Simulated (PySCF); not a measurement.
# C₆H₇B: NMR shielding calculation

The run: NMR shielding calculation of C₆H₇B. Method and program: GIAO PBE0/pcSseg-1 NMR shielding, non-relativistic, gas phase (PySCF 2.14.0).

The geometry comes from this level: GFN2-xTB. Figures and captions count atoms from 1; the log counts them from 0 in places.

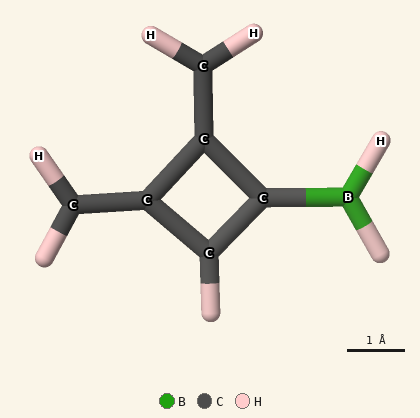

Figure 1. The input geometry (stick view, seen on its broad side). Bond lengths as drawn: B–C 1.53 Å, B–H 1.17 Å, C–C 1.32 to 1.49 Å and C–H 1.08 Å.

Input:
```
{"job": {"kind": "nmr", "xc": "PBE0", "basis": "pcSseg-1", "pop": true}, "charge": 0, "multiplicity": 1}
B      2.492493    -0.511563    -0.170005
C      0.965998    -0.449149    -0.126792
C     -0.040896    -1.358799    -0.338259
C     -1.103933    -0.390889    -0.079441
C     -2.429858    -0.406309    -0.061543
C     -0.033725     0.622296     0.155064
C      0.003448     1.903245     0.471084
H      3.129061     0.443082     0.056856
H      3.017450    -1.523953    -0.432905
H     -0.058191    -2.402039    -0.599114
H     -2.999858     0.478212     0.167432
H     -2.986753    -1.304080    -0.275153
H     -0.895384     2.476478     0.625444
H      0.939469     2.422996     0.585165
```

The first line tells a small driver script what to run in PySCF; the rest is the geometry in Å.

Command:
```bash
OMP_NUM_THREADS=1 python <driver script> task.json out
```

What the program printed:
```
coarse grid: 11944 points
cycle   1  E = -257.1468593797  dE =  1.025e+00  |g| = 3.478e-01  |ddm| = 3.741e+00
cycle   2  E = -257.1356278651  dE =  1.123e-02  |g| = 4.164e-01  |ddm| = 8.338e-01
cycle   3  E = -257.1798145583  dE = -4.419e-02  |g| = 1.283e-01  |ddm| = 4.934e-01
cycle   4  E = -257.1841622279  dE = -4.348e-03  |g| = 2.959e-02  |ddm| = 1.410e-01
cycle   5  E = -257.1843849689  dE = -2.227e-04  |g| = 1.096e-02  |ddm| = 4.662e-02
cycle   6  E = -257.1844185702  dE = -3.360e-05  |g| = 2.079e-03  |ddm| = 1.314e-02
cycle   7  E = -257.1844195159  dE = -9.456e-07  |g| = 7.530e-04  |ddm| = 2.274e-03
final grid: 116064 points
cycle   8  E = -257.2252455962  dE = -3.575e-05  |g| = 6.400e-03  |ddm| = 5.468e-02
cycle   9  E = -257.2252451068  dE =  4.894e-07  |g| = 6.572e-03  |ddm| = 1.477e-02
cycle  10  E = -257.2252567524  dE = -1.165e-05  |g| = 1.638e-03  |ddm| = 8.058e-03
cycle  11  E = -257.2252574691  dE = -7.167e-07  |g| = 2.690e-04  |ddm| = 1.590e-03
cycle  12  E = -257.2252574876  dE = -1.853e-08  |g| = 7.322e-05  |ddm| = 3.057e-04
cycle  13  E = -257.2252574890  dE = -1.353e-09  |g| = 3.345e-05  |ddm| = 1.169e-04
cycle  14  E = -257.2252574893  dE = -2.853e-10  |g| = 8.772e-06  |ddm| = 3.622e-05
```

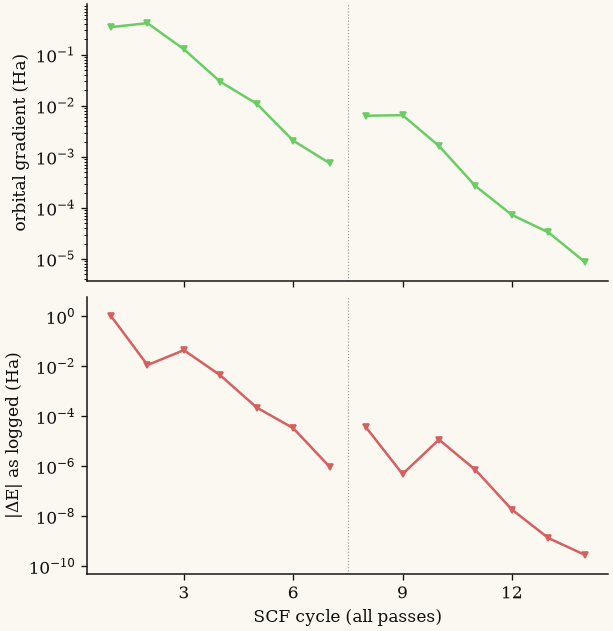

Figure 2. Convergence of the self-consistent field: orbital gradient and size of the energy change against the SCF cycle. The dotted line marks the change from a coarse to the final integration grid. The first 7 cycles use a coarse grid, the final grid takes over at cycle 8, and the field converges after 14 cycles in all.

```
converged SCF energy = -257.2252574893

GIAO shielding tensors (ppm)
atom      isotropic    diamagn.    paramagn.     s11        s22        s33       span
  0 B       35.485     194.006    -158.521    -24.735     -5.738    136.927    161.662
  1 C       14.348     247.317    -232.969   -102.885     -5.499    151.428    254.312
  2 C        9.216     252.064    -242.848    -95.122    -15.403    138.174    233.295
  3 C       28.216     257.775    -229.559    -75.563     27.912    132.297    207.860
  4 C       73.304     255.899    -182.595    -17.844     64.421    173.336    191.180
  5 C       30.516     257.651    -227.136    -75.245     33.460    133.332    208.577
  6 C       85.470     256.901    -171.431     -4.556     84.298    176.668    181.224
  7 H       24.747      30.602      -5.854     19.257     27.182     27.803      8.547
  8 H       24.765      29.672      -4.907     19.161     27.421     27.714      8.553
  9 H       23.541      33.206      -9.666     20.421     24.539     25.662      5.241
 10 H       26.066      30.958      -4.892     24.479     24.861     28.858      4.380
 11 H       26.122      29.450      -3.328     24.458     25.058     28.849      4.391
 12 H       26.449      31.022      -4.573     24.987     25.070     29.289      4.303
 13 H       26.205      31.131      -4.926     24.612     25.134     28.869      4.256
```

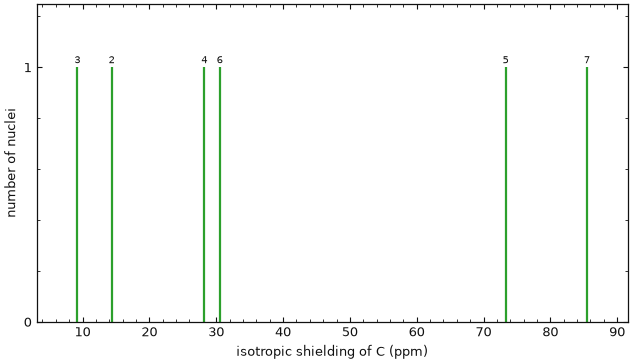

Figure 3. Isotropic shieldings of the carbon nuclei in this fixed geometry, labelled by atom number; shielding grows to the right, so chemical shift grows to the left. The least shielded is C3 (9.2 ppm), the most shielded C7 (85.5 ppm).

Key numbers:

- outcome: converged
- total energy: −257.225257 hartree
- HOMO: −7.04 eV
- LUMO: −2.63 eV
- dipole moment: 1.59 D
- isotropic shielding, B: 35.5 ppm
- isotropic shielding, C: 9.2 to 85.5 ppm
- isotropic shielding, H: 23.5 to 26.4 ppm
- hardware: 1 CPU thread, shared host
- wall time: 16 s
- peak memory: 0.77 GiB

Settings chosen away from the usual ones: PBE0/pcSseg-1.

Hardware used: one thread of AMD EPYC 7B13. The machine was shared with other jobs.
